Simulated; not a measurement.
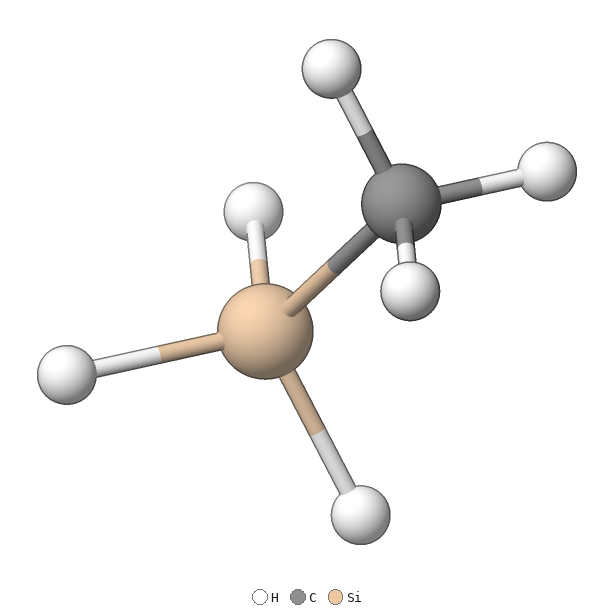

The geometry was computed by an optimisation with PBE0-D4/def2-TZVP. Properties computed with RKS PBE0-D4/def2-TZVPP.

Predict the main results.

The species is CH6Si.
- HOMO energy (Kohn–Sham orbital): −9.23 eV
- LUMO energy (Kohn–Sham orbital): 0.69 eV
- HOMO–LUMO gap: 9.92 eV
- dispersion correction: −8.1 kJ/mol

Timing: the PBE0-D4/def2-TZVPP run behind this (8 atoms in its input) took 0.5 s (wall time) on 8 threads of Arm Neoverse V1. The host was shared, and the program was a development build.
